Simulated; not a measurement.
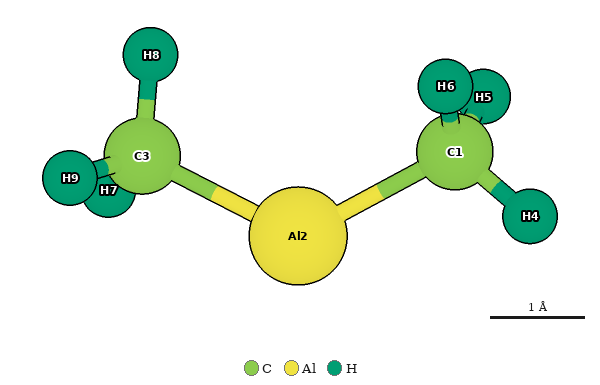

Figure 1. The input geometry (ball-and-stick view, seen at a tilt; atoms are numbered from 1 in the order of the input). Sticks mark near contacts. Bond lengths as drawn: Al–C 1.94 Å and C–H 1.09 to 1.10 Å.

## Geometry relaxation of C$_{2}$H$_{6}$Al

C$_{2}$H$_{6}$Al, multiplicity 2, computed with B3LYP/def2-SVP, UKS.

Figures and captions count atoms from 1; the log counts them from 0 in places.

The program's output
```
The last accepted step is kept in runs//last_step.txt (removed where the run ends without a failure and the disk answers)
Functional definition: B3LYP
  name "B3LYP"
  parameter a0 = 0.2
  parameter ax = 0.72
  parameter ac = 0.81
  exchange = (1 - a0 - ax)*slater_x + ax*b88_x + a0*exact_x
  correlation = (1 - ac)*vwn_rpa_c + ac*lyp_c
822 factors; integrals over basis functions are off by at most 2.9e-4 eV
mean field evaluation 1: about -8752.9342 eV, gradient 4.8e1 eV
mean field evaluation 2: about -8744.4869 eV, gradient 5.8e1 eV
mean field evaluation 4: about -8764.8023 eV, gradient 7.8e-1 eV
mean field evaluation 8: about -8764.8156 eV, gradient 1.5e-2 eV
mean field -8764.81555892 eV, -322.1010307851 hartree, gradient 4.2e-5 eV, S^2 0.751042; 0 other end points of the search recorded, 0 dependent functions left out
the calculation of the forces begins
reference -8764.81579102 eV, -322.1010393145 hartree; 16, 15 occupied and 60, 61 virtual orbitals, 822 factors
relax step   1: F+E_penalty+E_count = -8764.81555892 eV  Δ(F+E_penalty+E_count) = +0.000e0 eV  max|allowed force component| = 6.118e-1 eV/Å  Δτ_max = 0.0000 Å  (25 SCF iters, accepted)
these checks for a lower state are left out or cut short: starts, cluster_reference, orbital_swaps, neighbouring_geometries, increment
822 factors; integrals over basis functions are off by at most 3.3e-4 eV
mean field evaluation 16: about -8764.8323 eV, gradient 1.9e0 eV
mean field -8764.85901061 eV, -322.1026276050 hartree, gradient 2.3e-5 eV, S^2 0.751141; 0 other end points of the search recorded, 0 dependent functions left out
the calculation of the forces begins
reference -8764.85924240 eV, -322.1026361234 hartree; 16, 15 occupied and 60, 61 virtual orbitals, 822 factors
relax step   2: F+E_penalty+E_count = -8764.85901061 eV  Δ(F+E_penalty+E_count) = -4.345e-2 eV  max|allowed force component| = 1.640e-1 eV/Å  Δτ_max = 0.0765 Å  (26 SCF iters, accepted)
these checks for a lower state are left out or cut short: starts, cluster_reference, orbital_swaps, neighbouring_geometries, increment
822 factors; integrals over basis functions are off by at most 3.4e-4 eV
mean field -8764.86688886 eV, -322.1029171255 hartree, gradient 2.0e-5 eV, S^2 0.751238; 0 other end points of the search recorded, 0 dependent functions left out
the calculation of the forces begins
reference -8764.86712081 eV, -322.1029256493 hartree; 16, 15 occupied and 60, 61 virtual orbitals, 822 factors
relax step   3: F+E_penalty+E_count = -8764.86688886 eV  Δ(F+E_penalty+E_count) = -7.878e-3 eV  max|allowed force component| = 6.471e-2 eV/Å  Δτ_max = 0.0463 Å  (26 SCF iters, accepted)
these checks for a lower state are left out or cut short: starts, cluster_reference, orbital_swaps, neighbouring_geometries, increment
822 factors; integrals over basis functions are off by at most 3.4e-4 eV
mean field -8764.86743974 eV, -322.1029373698 hartree, gradient 1.3e-5 eV, S^2 0.751245; 0 other end points of the search recorded, 0 dependent functions left out
the calculation of the forces begins
reference -8764.86767162 eV, -322.1029458913 hartree; 16, 15 occupied and 60, 61 virtual orbitals, 822 factors
relax step   4: F+E_penalty+E_count = -8764.86743974 eV  Δ(F+E_penalty+E_count) = -5.509e-4 eV  max|allowed force component| = 2.197e-2 eV/Å  Δτ_max = 0.0186 Å  (24 SCF iters, accepted)
these checks for a lower state are left out or cut short: starts, cluster_reference, orbital_swaps, neighbouring_geometries, increment
822 factors; integrals over basis functions are off by at most 3.4e-4 eV
mean field evaluation 32: about -8764.8593 eV, gradient 2.1e-1 eV
mean field -8764.86756692 eV, -322.1029420438 hartree, gradient 2.4e-5 eV, S^2 0.751249; 0 other end points of the search recorded, 0 dependent functions left out
the calculation of the forces begins
reference -8764.86779884 eV, -322.1029505665 hartree; 16, 15 occupied and 60, 61 virtual orbitals, 822 factors
relax step   5: F+E_penalty+E_count = -8764.86756692 eV  Δ(F+E_penalty+E_count) = -1.272e-4 eV  max|allowed force component| = 6.108e-3 eV/Å  Δτ_max = 0.0110 Å  (23 SCF iters, accepted)
```

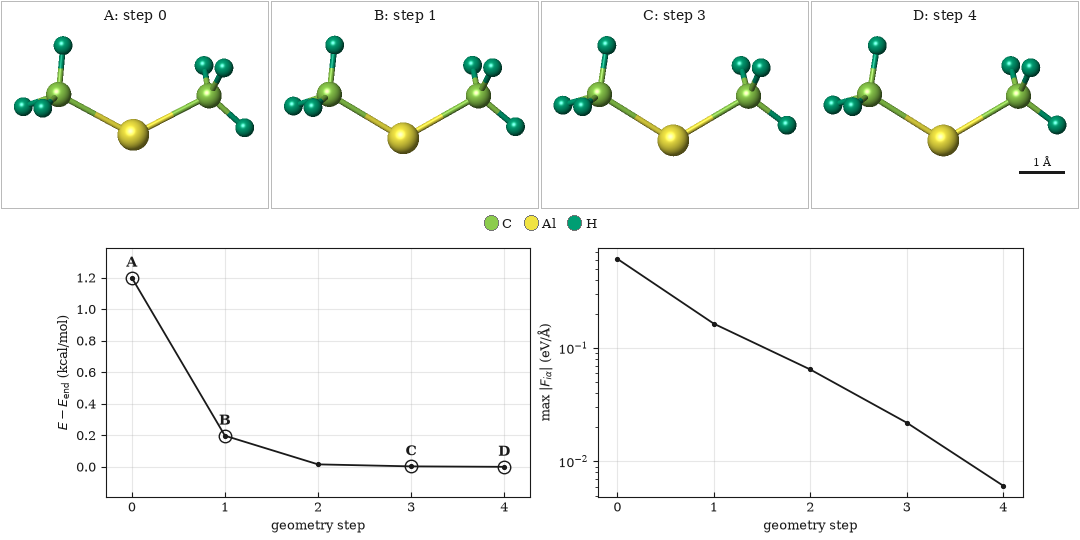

Figure 2. Frames of the relaxation (ball-and-stick view, seen at a tilt) above the curves, on which the letters mark them (the first geometry is step 0 here and step 1 in the log).

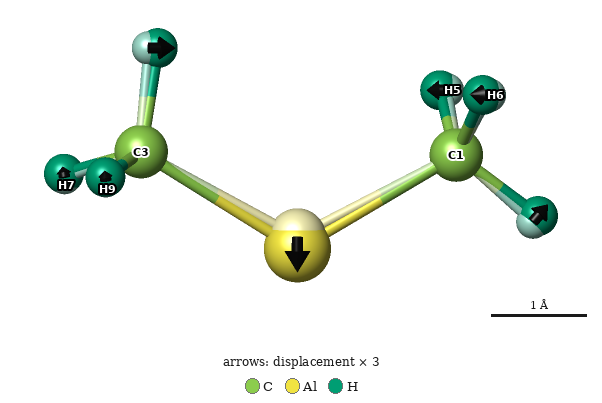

Figure 3. Start (faint) and end (solid) with the displacements as black arrows, magnified 3 times (ball-and-stick view, seen at a tilt). The two geometries are laid on each other by the best rigid fit. The largest move after the best rigid fit is that of Al2, 0.13 Å. Largest moves by element: Al 0.13 Å, H 0.10 Å, C 0.02 Å. Distances before and after: Al2–C3 1.942 → 1.987 Å, C1–Al2 1.942 → 1.984 Å, C1–H5 1.095 → 1.106 Å, C1–H4 1.092 → 1.101 Å. Among the angles that change: C1–Al2–C3 125.8° → 119.2°. After 4 geometry steps the energy has fallen by 1.20 kcal/mol. The largest force component goes from 0.61 to 0.0061 eV/Å. (Atoms are counted from 1 in the order of the input.)

```
822 factors; integrals over basis functions are off by at most 3.4e-4 eV
mean field -8764.86756692 eV, -322.1029420438 hartree, gradient 2.4e-5 eV, S^2 0.751249; 1 other end points of the search recorded, 0 dependent functions left out
the calculation of the forces begins
reference -8764.86779884 eV, -322.1029505665 hartree; 16, 15 occupied and 60, 61 virtual orbitals, 822 factors
Total energy: -8764.86779884 eV, -322.1029505665 hartree
Atom 0 at    -0.516935     1.341950    -0.984870 Å, force     0.002889    -0.006108     0.004166 eV/Å
Atom 1 at    -0.305420    -0.539089    -0.389141 Å, force    -0.000775    -0.001232    -0.000415 eV/Å
Atom 2 at     0.734834    -0.921162     1.259881 Å, force    -0.002411     0.000705    -0.004219 eV/Å
Atom 3 at    -1.113392     1.465093    -1.901706 Å, force    -0.003113     0.001827    -0.004874 eV/Å
Atom 4 at    -0.995269     1.933631    -0.181949 Å, force    -0.000319     0.001951     0.001309 eV/Å
Atom 5 at     0.479764     1.787980    -1.161928 Å, force     0.001315     0.001807     0.000448 eV/Å
Atom 6 at     0.113645    -1.445689     2.007260 Å, force    -0.000039    -0.000370     0.001090 eV/Å
Atom 7 at     1.125493     0.001592     1.724032 Å, force     0.001499     0.001976     0.002003 eV/Å
Atom 8 at     1.589679    -1.586106     1.043921 Å, force     0.000954    -0.000557     0.000492 eV/Å
Dipole moment:     0.029204     0.053257     0.037017 e Å
```

Trajectory as extended XYZ (Å, eV, eV/Å), 5 frames, from step=1 to step=5
```
9
Properties=species:S:1:pos:R:3:forces:R:3 step=1 energy=-8764.81556
C    -0.5177    1.3582   -0.9892    0.0369   0.1806   0.0304
Al   -0.2523   -0.4466   -0.3224   -0.3400  -0.6118  -0.4346
C     0.7422   -0.9322    1.2735    0.1119   0.1059   0.1611
H    -1.1214    1.3838   -1.8983   -0.1725   0.0278  -0.2631
H    -1.0102    1.9814   -0.2354   -0.1948   0.2148   0.2504
H     0.4438    1.8356   -1.2060    0.3304   0.1595  -0.1003
H     0.1024   -1.4712    1.9793   -0.1942  -0.1674   0.2029
H     1.1587   -0.0633    1.7888    0.1801   0.3002   0.2331
H     1.5669   -1.6075    1.0252    0.2422  -0.2096  -0.0801
9
Properties=species:S:1:pos:R:3:forces:R:3 step=2 energy=-8764.85901
C    -0.5138    1.3484   -0.9815   -0.0421   0.1359  -0.0832
Al   -0.2840   -0.5033   -0.3627   -0.0894  -0.1640  -0.1135
C     0.7382   -0.9191    1.2653    0.0771  -0.0211   0.1223
H    -1.1177    1.4138   -1.8974   -0.0385   0.0544  -0.0661
H    -1.0033    1.9640   -0.2075   -0.0476   0.0230   0.0743
H     0.4640    1.8172   -1.1864    0.0890   0.0096  -0.0168
H     0.1035   -1.4575    1.9873   -0.0416  -0.0555   0.0741
H     1.1500   -0.0305    1.7702    0.0158   0.0848   0.0120
H     1.5754   -1.5948    1.0282    0.0773  -0.0671  -0.0030
9
Properties=species:S:1:pos:R:3:forces:R:3 step=3 energy=-8764.86689
C    -0.5193    1.3477   -0.9895   -0.0242   0.0473  -0.0449
Al   -0.2993   -0.5299   -0.3819   -0.0017   0.0080  -0.0029
C     0.7385   -0.9242    1.2664    0.0262  -0.0214   0.0429
H    -1.1198    1.4587   -1.9085    0.0411  -0.0171   0.0647
H    -1.0011    1.9485   -0.1939    0.0166  -0.0269  -0.0151
H     0.4733    1.8018   -1.1762   -0.0239  -0.0227   0.0124
H     0.1135   -1.4569    2.0069    0.0133   0.0277  -0.0269
H     1.1376   -0.0121    1.7472   -0.0214  -0.0262  -0.0291
H     1.5889   -1.5954    1.0449   -0.0259   0.0312  -0.0011
9
Properties=species:S:1:pos:R:3:forces:R:3 step=4 energy=-8764.86744
C    -0.5171    1.3436   -0.9855   -0.0125   0.0113  -0.0220
Al   -0.3039   -0.5373   -0.3876    0.0079   0.0185   0.0102
C     0.7359   -0.9211    1.2618    0.0063  -0.0211   0.0122
H    -1.1154    1.4615   -1.9030    0.0117   0.0001   0.0178
H    -0.9968    1.9392   -0.1857    0.0073  -0.0128  -0.0044
H     0.4778    1.7929   -1.1671   -0.0088  -0.0111   0.0066
H     0.1130   -1.4492    2.0061    0.0081   0.0100  -0.0088
H     1.1299   -0.0028    1.7331   -0.0102  -0.0065  -0.0146
H     1.5890   -1.5885    1.0434   -0.0099   0.0116   0.0030
9
Properties=species:S:1:pos:R:3:forces:R:3 step=5 energy=-8764.86757
C    -0.5169    1.3419   -0.9849    0.0029  -0.0061   0.0042
Al   -0.3054   -0.5391   -0.3891   -0.0008  -0.0012  -0.0004
C     0.7348   -0.9212    1.2599   -0.0024   0.0007  -0.0042
H    -1.1134    1.4651   -1.9017   -0.0031   0.0018  -0.0049
H    -0.9953    1.9336   -0.1819   -0.0003   0.0020   0.0013
H     0.4798    1.7880   -1.1619    0.0013   0.0018   0.0004
H     0.1136   -1.4457    2.0073    0.0000  -0.0004   0.0011
H     1.1255    0.0016    1.7240    0.0015   0.0020   0.0020
H     1.5897   -1.5861    1.0439    0.0010  -0.0006   0.0005
```

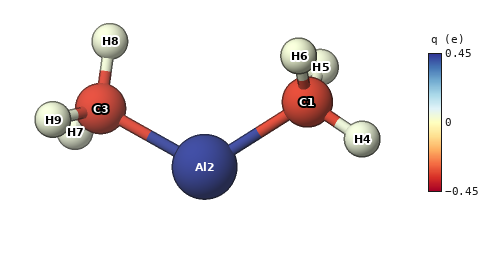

Figure 4. Mulliken charges, as the colour of each atom (ball-and-stick view, seen at a tilt; atoms are numbered from 1 in the order of the input). By element: C −0.34 to −0.33, Al +0.43 and H +0.04 e.

This output came from the following input.

Input file
```yaml
crystal:
  periodic: [false, false, false]
  atoms:
    - {symbol: C, position_ang: [-0.517700, 1.358200, -0.989200]}
    - {symbol: Al, position_ang: [-0.252300, -0.446600, -0.322400]}
    - {symbol: C, position_ang: [0.742200, -0.932200, 1.273500]}
    - {symbol: H, position_ang: [-1.121400, 1.383800, -1.898300]}
    - {symbol: H, position_ang: [-1.010200, 1.981400, -0.235400]}
    - {symbol: H, position_ang: [0.443800, 1.835600, -1.206000]}
    - {symbol: H, position_ang: [0.102400, -1.471200, 1.979300]}
    - {symbol: H, position_ang: [1.158700, -0.063300, 1.788800]}
    - {symbol: H, position_ang: [1.566900, -1.607500, 1.025200]}
basis:
  gaussian:
    orbitals: def2-SVP
magnetization:
  spin_polarized: true
  initial_magnetization: 1
hamiltonian:
  xc: {name: B3LYP}
relax: {}
```

Launched with:
```bash
dft run input.yaml --threads 1 --pin off --max-ram 3480MiB --events-out events.jsonl --progress --plain --runs-dir runs
```

Summary

```tsv
quantity	value
outcome	converged
total energy	−322.102951 hartree
basis functions	76
largest force	0.008 eV/Å
⟨S²⟩	0.751
SCF solution under orbital rotations	stable
dipole moment	0.34 D
hardware	1 thread of Arm Neoverse V2, 24 GiB of memory available, shared host
wall time	18 s
peak memory	0.17 GiB
```
